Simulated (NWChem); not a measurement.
## P4 (charge +1): single-point calculation

The run: single-point calculation of P4, charge +1, multiplicity 2. Method and program: CCSD/def2-SVPD, UHF (NWChem 7.3.0).

The run did not end well. The geometry is that of the parent species in another charge or spin state. The geometry comes from this level: PBE0-D4/def2-TZVP.

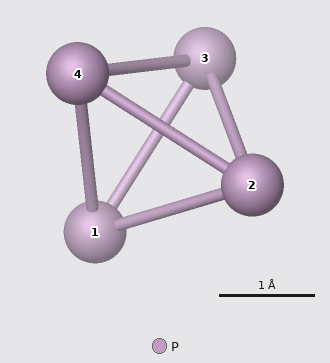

The input geometry (ball-and-stick view, seen at a tilt; atoms are numbered from 1 in the order of the input).

The input:
```python
from ase import Atoms
from ase.calculators.nwchem import NWChem

molecule = Atoms(['P', 'P', 'P', 'P'], positions=[
    [-0.724800, -0.100000, 1.119400],
    [1.294900, 0.109800, 0.315700],
    [-0.185000, -1.091700, -0.749800],
    [-0.385100, 1.081900, -0.685200],
])

calc = NWChem(
    label='sp',
    theory='tce',
    memory='2200 mb',
    basis='def2-SVPD',
    basispar='spherical bse',
    charge=1,
    scf={'nopen': '1', 'uhf': None, 'thresh': '1e-08', 'maxiter': '80'},
    tce={'scf': None, 'ccsd': None, 'freeze': 'core 20', 'maxiter': '60'},
    task='energy',
)
molecule.calc = calc

print(f"energy = {molecule.get_potential_energy():.6f} eV")
```

File sp.nwi:
```
title "sp"

permanent_dir sp

scratch_dir sp

start sp

geometry units angstrom nocenter noautosym noautoz
  P  -7.2480000000000000e-01 -1.0000000000000001e-01 1.1194000000000000e+00
  P  1.2948999999999999e+00 1.0979999999999999e-01 3.1569999999999998e-01
  P  -1.8500000000000000e-01 -1.0916999999999999e+00 -7.4980000000000002e-01
  P  -3.8510000000000000e-01 1.0819000000000001e+00 -6.8520000000000003e-01
end

charge 1

memory 2200 mb

basis spherical bse noprint
   * library def2-SVPD
end

scf
  nopen 1
  uhf
  thresh 1e-08
  maxiter 80
end
tce
  scf
  ccsd
  freeze core 20
  maxiter 60
end

task tce energy
```

Machine: 1 thread of AMD EPYC (Zen 3), 192 GiB of memory available, shared host.

Launched with:
```bash
export ASE_NWCHEM_COMMAND="nwchem PREFIX.nwi > PREFIX.nwo"
python run.py
```

The program's output:
```
0:createfile: failed ga_create size/nproc bytes:Received an Error in Communication
--------------------------------------------------------------------------
MPI_ABORT was invoked on rank 0 in communicator MPI COMM 3 DUP FROM 0
  Proc: [[53761,0],0]
  Errorcode: 482459208

NOTE: invoking MPI_ABORT causes Open MPI to kill all MPI processes.
You may or may not see output from other processes, depending on
exactly when Open MPI kills them.
--------------------------------------------------------------------------
ase.calculators.calculator.CalculationFailed: Calculator "nwchem" failed with command "nwchem sp.nwi > sp.nwo" failed in . with error code 72
```

What the run reported:

| quantity | value |
| --- | --- |
| outcome | ended with an error |
| basis functions | 96 |
| wall time | 3.1 min |
| peak memory | 1 GiB |

What went wrong:

The run ended with an error. Notes on the run: createfile: failed ga_create size/nproc bytes.
